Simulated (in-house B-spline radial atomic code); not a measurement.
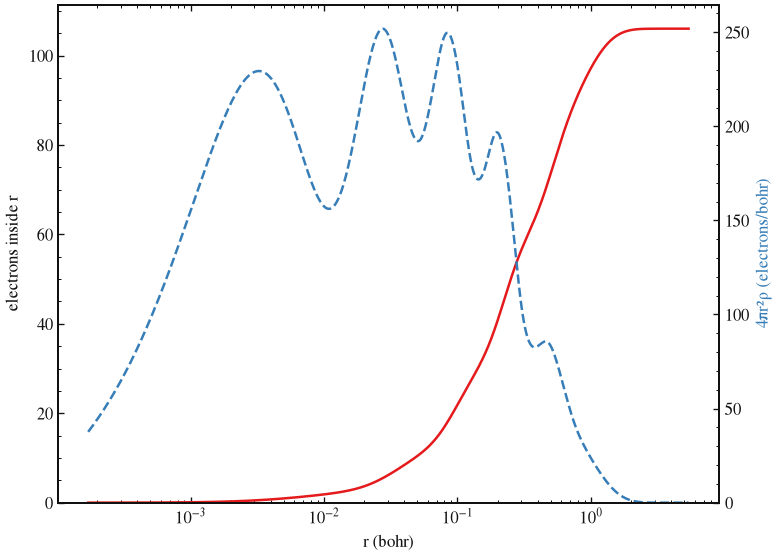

System: the Ts¹¹⁺ ion, configuration [Rn] 5f14 6d5 7s1 (high spin). Computed with an in-house B-spline radial code: scalar-relativistic (spin-free one-electron X2C) LC-wPBE, spin-polarised, spherical fractional occupations, Fermi nucleus, basis-set limit. Radial functions and radii carry no picture-change correction.

The plot shows the number of electrons inside radius r (solid) and the radial density 4πr²ρ (dashed).

Describe it and give its main numbers.

The count levels off at 106 electrons. Half of them lie within 0.272 bohr, 90 % within 0.932 bohr and 99 % within 1.67 bohr. The radial density has minima at 0.011, 0.051, 0.14 and 0.38 bohr, where the count stands at 2.0, 10.6, 30.3 and 63.5; these part the shells that the density resolves.

The calculation behind this took 2.8 s on one thread (processor not recorded).
